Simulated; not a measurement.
# Geometry relaxation, with input and output: CH3NOS

System: CH3NOS.
Method: RKS PBE0-D4/def2-SVP.

It belongs to a series of runs on one base structure; here: end point A relaxed. Figures and captions count atoms from 1; the log counts them from 0 in places.

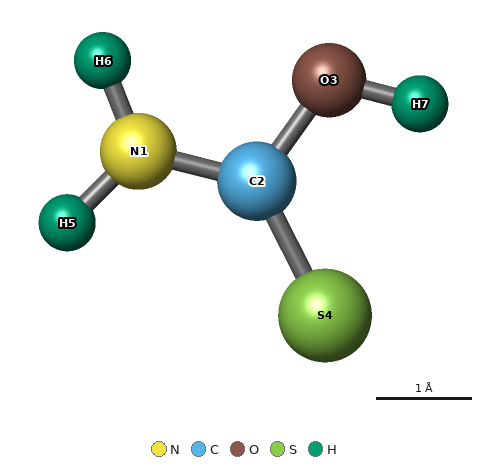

The starting structure (ball-and-stick view, seen at a tilt; atoms are numbered from 1 in the order of the input). Bond lengths as drawn: C–N 1.29 Å, C–O 1.31 Å, C–S 1.59 Å, H–N 1.03 to 1.06 Å and H–O 0.99 Å.

Results in brief:

- outcome: converged
- total energy: −15443.1008 eV
- mean-field energy: −15442.9950 eV
- largest force (length of the vector) at the end: 0.004 eV/Å
- hardware: 1 thread of Arm Neoverse V1, 24 GiB of memory available, shared host
- wall time: 19 s
- peak memory: 0.14 GiB

Input file:
```yaml
crystal:
  periodic: [false, false, false]
  atoms:
    - { symbol: "N", position_ang: [-0.4307, 0.8967, -0.1053] }
    - { symbol: C, position_ang: [-0.0668, -0.3276, 0.0513] }
    - { symbol: O, position_ang: [1.2307, -0.458, -0.0481] }
    - { symbol: S, position_ang: [-0.9133, -1.6381, 0.3363] }
    - { symbol: H, position_ang: [-1.4601, 1.165, -0.0917] }
    - { symbol: H, position_ang: [0.1956, 1.6893, -0.2909] }
    - { symbol: H, position_ang: [1.5058, -1.3952, 0.1026] }
basis:
  gaussian: { orbitals: def2-SVP }
hamiltonian:
  xc: pbe0
  dispersion: d4
relax:
  f_tol: 0.015
  max_steps: 40
output:
  orbitals: {}
```

Launched with:
```bash
dft run input.yaml --threads 1 --pin off --max-ram 2048MiB --backend cpu --events-out ev --progress --plain --runs-dir out
```

Log:
```
The last accepted step is kept in [file] (removed where the run ends without a failure and the disk answers)
Engine: dft, aarch64-unknown-linux-gnu
Functional definition: PBE0
  parameter a = 0.25
  parameter kappa = 0.804
  parameter beta = 0.06672455060314922
  exchange = (1 - a)*pbe_x(kappa = kappa, mu = beta*pi^2/3) + a*exact_x
  correlation = pbe_c(beta = beta)
808 factors; integrals over basis functions are off by at most 4.8e-4 eV
mean field evaluation 1: about -15438.3022 eV, gradient 4.7e1 eV
mean field evaluation 2: about -15435.3567 eV, gradient 6.1e1 eV
mean field evaluation 4: about -15442.5241 eV, gradient 2.1e0 eV
mean field evaluation 8: about -15442.5707 eV, gradient 6.8e-2 eV
mean field evaluation 16: about -15442.5707 eV, gradient 1.9e-5 eV
mean field -15442.57073713 eV, -567.5040072392 hartree, gradient 1.9e-5 eV, S^2 0.000000; 0 other end points of the search recorded, 0 dependent functions left out
the calculation of the forces begins
reference -15442.57075429 eV, -567.5040078699 hartree; 20, 20 occupied and 55, 55 virtual orbitals, 808 factors
relax step   1: F+E_penalty+E_count = -15442.67714430 eV  Δ(F+E_penalty+E_count) = +0.000e0 eV  max|allowed force component| = 4.662e0 eV/Å  Δτ_max = 0.0000 Å  (26 SCF iters, accepted)
these checks for a lower state are left out or cut short: starts, cluster_reference, orbital_swaps, neighbouring_geometries, increment
808 factors; integrals over basis functions are off by at most 5.0e-4 eV
mean field -15442.92050518 eV, -567.5168609780 hartree, gradient 1.7e-5 eV, S^2 0.000000; 0 other end points of the search recorded, 0 dependent functions left out
the calculation of the forces begins
reference -15442.92052202 eV, -567.5168615968 hartree; 20, 20 occupied and 55, 55 virtual orbitals, 808 factors
relax step   2: F+E_penalty+E_count = -15443.02643766 eV  Δ(F+E_penalty+E_count) = -3.493e-1 eV  max|allowed force component| = 1.390e0 eV/Å  Δτ_max = 0.0545 Å  (30 SCF iters, accepted)
these checks for a lower state are left out or cut short: starts, cluster_reference, orbital_swaps, neighbouring_geometries, increment
808 factors; integrals over basis functions are off by at most 5.4e-4 eV
mean field -15442.99048385 eV, -567.5194326467 hartree, gradient 1.7e-5 eV, S^2 0.000000; 0 other end points of the search recorded, 0 dependent functions left out
the calculation of the forces begins
reference -15442.99050060 eV, -567.5194332621 hartree; 20, 20 occupied and 55, 55 virtual orbitals, 808 factors
relax step   3: F+E_penalty+E_count = -15443.09624129 eV  Δ(F+E_penalty+E_count) = -6.980e-2 eV  max|allowed force component| = 3.629e-1 eV/Å  Δτ_max = 0.0435 Å  (31 SCF iters, accepted)
these checks for a lower state are left out or cut short: starts, cluster_reference, orbital_swaps, neighbouring_geometries, increment
808 factors; integrals over basis functions are off by at most 5.5e-4 eV
mean field evaluation 32: about -15442.9637 eV, gradient 2.3e-3 eV
mean field -15442.99447249 eV, -567.5195792262 hartree, gradient 1.8e-5 eV, S^2 0.000000; 0 other end points of the search recorded, 0 dependent functions left out
the calculation of the forces begins
reference -15442.99448925 eV, -567.5195798424 hartree; 20, 20 occupied and 55, 55 virtual orbitals, 808 factors
relax step   4: F+E_penalty+E_count = -15443.10025779 eV  Δ(F+E_penalty+E_count) = -4.017e-3 eV  max|allowed force component| = 9.553e-2 eV/Å  Δτ_max = 0.0121 Å  (31 SCF iters, accepted)
these checks for a lower state are left out or cut short: starts, cluster_reference, orbital_swaps, neighbouring_geometries, increment
808 factors; integrals over basis functions are off by at most 5.5e-4 eV
mean field -15442.99492715 eV, -567.5195959349 hartree, gradient 1.1e-5 eV, S^2 0.000000; 0 other end points of the search recorded, 0 dependent functions left out
the calculation of the forces begins
reference -15442.99494393 eV, -567.5195965514 hartree; 20, 20 occupied and 55, 55 virtual orbitals, 808 factors
relax step   5: F+E_penalty+E_count = -15443.10075338 eV  Δ(F+E_penalty+E_count) = -4.956e-4 eV  max|allowed force component| = 2.068e-2 eV/Å  Δτ_max = 0.0058 Å  (24 SCF iters, accepted)
these checks for a lower state are left out or cut short: starts, cluster_reference, orbital_swaps, neighbouring_geometries, increment
808 factors; integrals over basis functions are off by at most 5.5e-4 eV
mean field -15442.99494253 eV, -567.5195965000 hartree, gradient 5.2e-5 eV, S^2 0.000000; 0 other end points of the search recorded, 0 dependent functions left out
the calculation of the forces begins
reference -15442.99495931 eV, -567.5195971165 hartree; 20, 20 occupied and 55, 55 virtual orbitals, 808 factors
relax step   6: F+E_penalty+E_count = -15443.10077029 eV  Δ(F+E_penalty+E_count) = -1.691e-5 eV  max|allowed force component| = 3.605e-3 eV/Å  Δτ_max = 0.0010 Å  (19 SCF iters, accepted)
```

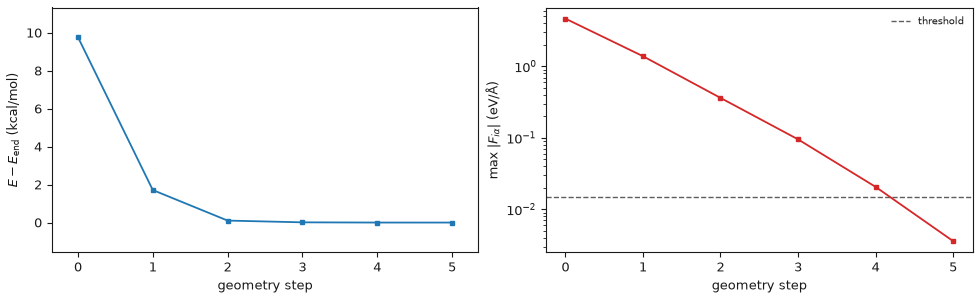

Progress of the relaxation, step by step (the first geometry is step 0 here and step 1 in the log).

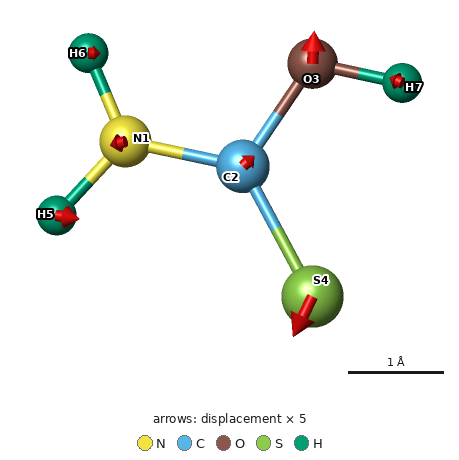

The starting structure with the displacements as red arrows, magnified 5 times (ball-and-stick view, seen at a tilt). The two geometries are laid on each other by the best rigid fit. The largest move after the best rigid fit is that of S4, 0.096 Å. Largest moves by element: S 0.096 Å, O 0.070 Å, H 0.054 Å, N 0.037 Å, C 0.034 Å. Among the contacts that change: C2–S4 1.586 → 1.653 Å, N1–H5 1.064 → 1.009 Å, N1–C2 1.287 → 1.340 Å, C2–O3 1.308 → 1.335 Å. Among the angles that change: H5–N1–H6 113.4° → 120.5°, N1–C2–S4 131.1° → 125.5°, O3–C2–S4 117.4° → 123.0°. Over 5 geometry steps the energy falls by 9.77 kcal/mol. The largest force component goes from 4.7 to 0.0036 eV/Å. (Atoms are counted from 1 in the order of the input.)

```
808 factors; integrals over basis functions are off by at most 5.5e-4 eV
mean field -15442.99494253 eV, -567.5195965000 hartree, gradient 5.2e-5 eV, S^2 0.000000; 1 other end points of the search recorded, 0 dependent functions left out
the calculation of the forces begins
reference -15442.99495931 eV, -567.5195971165 hartree; 20, 20 occupied and 55, 55 virtual orbitals, 808 factors
Total energy: -15443.10078707 eV, -567.5234862151 hartree
Atom 0 at    -0.454616     0.922532    -0.117321 Å, force    -0.000151    -0.000699    -0.003605 eV/Å
Atom 1 at    -0.035007    -0.338417     0.051105 Å, force    -0.003049     0.000319     0.000278 eV/Å
Atom 2 at     1.293620    -0.428262    -0.042538 Å, force     0.000276    -0.000924     0.000580 eV/Å
Atom 3 at    -1.008589    -1.642658     0.340357 Å, force     0.000133     0.000211     0.000348 eV/Å
Atom 4 at    -1.443267     1.117425    -0.072701 Å, force     0.003111    -0.001306     0.001351 eV/Å
Atom 5 at     0.207116     1.666414    -0.296411 Å, force    -0.000652     0.001466     0.001358 eV/Å
Atom 6 at     1.501943    -1.364934     0.091709 Å, force     0.000332     0.000933    -0.000310 eV/Å
Dipole moment:     0.254725     0.628373    -0.124975 e Å
```

Trajectory as extended XYZ (Å, eV, eV/Å), 6 frames, from step=1 to step=6:
```
7
Properties=species:S:1:pos:R:3:forces:R:3 step=1 energy=-15442.67714
N    -0.4307    0.8967   -0.1053   -3.4857   4.6622  -0.5376
C    -0.0668   -0.3276    0.0513    2.0049  -1.3425   0.0353
O     1.2307   -0.4580   -0.0481    2.9413  -0.0823  -0.1941
S    -0.9133   -1.6381    0.3363   -2.7020  -2.4643   0.6337
H    -1.4601    1.1650   -0.0917    2.0256  -0.8515   0.0565
H     0.1956    1.6893   -0.2909   -0.0090  -0.8628   0.1383
H     1.5058   -1.3952    0.1026   -0.7751   0.9413  -0.1321
7
Properties=species:S:1:pos:R:3:forces:R:3 step=2 energy=-15443.02644
N    -0.4440    0.9152   -0.1103   -1.3121   1.3902  -0.1468
C    -0.0595   -0.3407    0.0534    1.1964  -0.3368  -0.0510
O     1.2628   -0.4480   -0.0456    0.8789   0.3025  -0.0982
S    -0.9637   -1.6583    0.3413   -1.1157  -0.7751   0.2199
H    -1.4365    1.1549   -0.0865    0.4755  -0.3586   0.0468
H     0.1912    1.6850   -0.2944    0.2093  -0.3757   0.0427
H     1.5109   -1.3762    0.0963   -0.3323   0.1537  -0.0134
7
Properties=species:S:1:pos:R:3:forces:R:3 step=3 energy=-15443.09624
N    -0.4519    0.9200   -0.1131   -0.1187   0.1171  -0.0198
C    -0.0442   -0.3443    0.0534    0.3629   0.0136  -0.0308
O     1.2887   -0.4313   -0.0430   -0.0925   0.1382  -0.0099
S    -1.0069   -1.6532    0.3421   -0.0852   0.0092   0.0049
H    -1.4345    1.1323   -0.0786   -0.1628  -0.0725   0.0307
H     0.1998    1.6710   -0.2971    0.1316  -0.0927   0.0060
H     1.5102   -1.3624    0.0906   -0.0354  -0.1129   0.0188
7
Properties=species:S:1:pos:R:3:forces:R:3 step=4 energy=-15443.10026
N    -0.4541    0.9214   -0.1148   -0.0383   0.0132  -0.0067
C    -0.0370   -0.3413    0.0522    0.0810   0.0381  -0.0113
O     1.2941   -0.4287   -0.0425   -0.0955   0.0212   0.0054
S    -1.0109   -1.6456    0.3406    0.0246   0.0272  -0.0061
H    -1.4416    1.1232   -0.0747   -0.0102  -0.0451   0.0111
H     0.2044    1.6670   -0.2975    0.0437  -0.0234   0.0029
H     1.5063   -1.3639    0.0910   -0.0051  -0.0311   0.0047
7
Properties=species:S:1:pos:R:3:forces:R:3 step=5 energy=-15443.10075
N    -0.4547    0.9223   -0.1164    0.0207   0.0035  -0.0074
C    -0.0350   -0.3388    0.0513   -0.0065   0.0111   0.0003
O     1.2939   -0.4279   -0.0424   -0.0104  -0.0094   0.0023
S    -1.0091   -1.6427    0.3402    0.0075   0.0000  -0.0005
H    -1.4430    1.1179   -0.0730   -0.0132  -0.0041   0.0033
H     0.2069    1.6660   -0.2969   -0.0010  -0.0025   0.0026
H     1.5022   -1.3647    0.0915    0.0029   0.0013  -0.0006
7
Properties=species:S:1:pos:R:3:forces:R:3 step=6 energy=-15443.10077
N    -0.4546    0.9225   -0.1173   -0.0002  -0.0007  -0.0036
C    -0.0350   -0.3384    0.0511   -0.0030   0.0003   0.0003
O     1.2936   -0.4283   -0.0425    0.0003  -0.0009   0.0006
S    -1.0086   -1.6427    0.3404    0.0001   0.0002   0.0003
H    -1.4433    1.1174   -0.0727    0.0031  -0.0013   0.0014
H     0.2071    1.6664   -0.2964   -0.0007   0.0015   0.0014
H     1.5019   -1.3649    0.0917    0.0003   0.0009  -0.0003
```

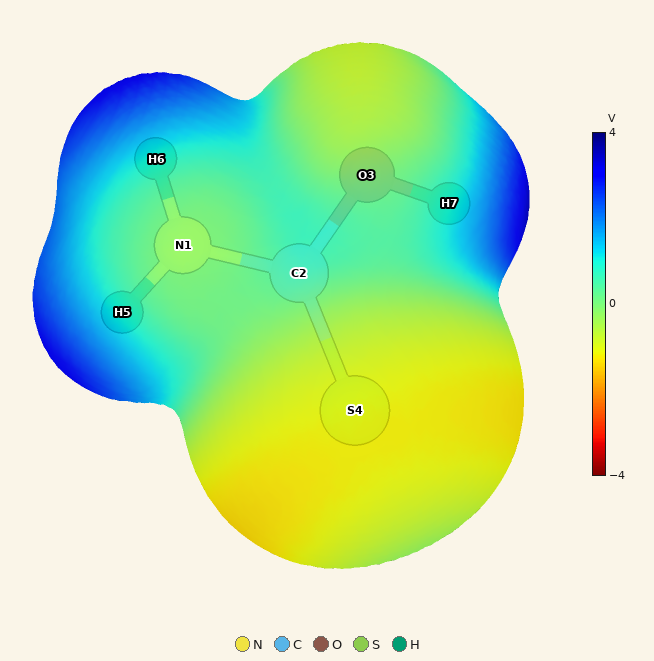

The electrostatic potential painted on the density surface at 0.004 e/bohr³, seen face on; the colour scale runs from red (negative) to blue (positive).

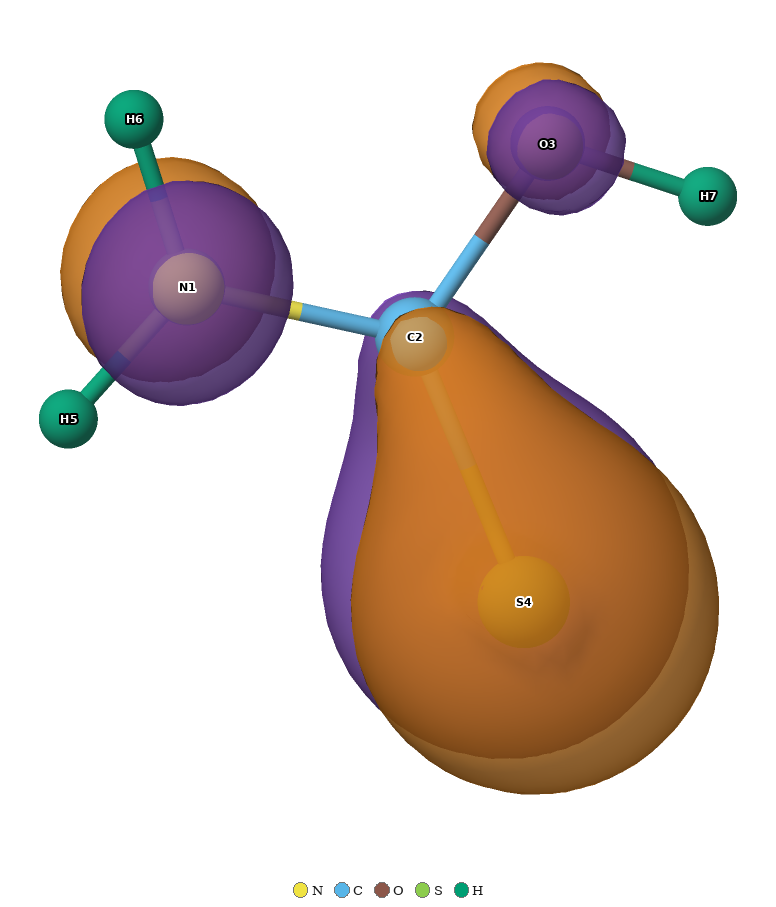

The HOMO−1 at ±0.15 Å⁻³ᐟ² (orange and purple are the two phases), seen face on. Its energy is −6.59 eV.

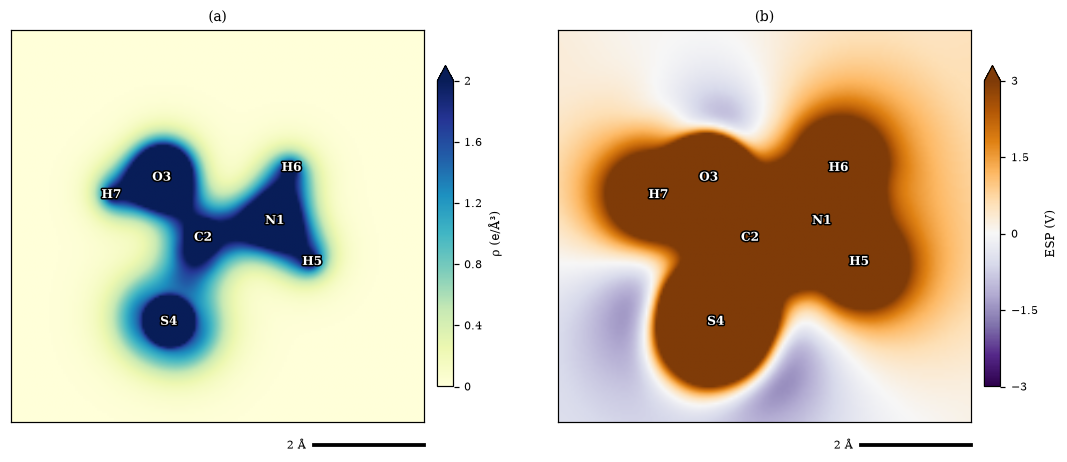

(a) electron density; (b) electrostatic potential on the molecular plane. The section cuts through N, C, O, S and H sites. C–O (1.33 Å): ρ is about 2.5 e/Å³ halfway, with its minimum of 2.1 e/Å³ about 0.5 Å from C. C–N (1.34 Å): ρ is about 2.4 e/Å³ halfway. C–S (1.65 Å): ρ is about 1.6 e/Å³ halfway. O–H (0.97 Å): ρ at the midpoint is about 3.8 e/Å³, with its minimum of 2.3 e/Å³ about 0.8 Å from O. N–H (1.01 Å): ρ at the midpoint is about 2.9 e/Å³, with its minimum of 2.2 e/Å³ about 0.8 Å from N.
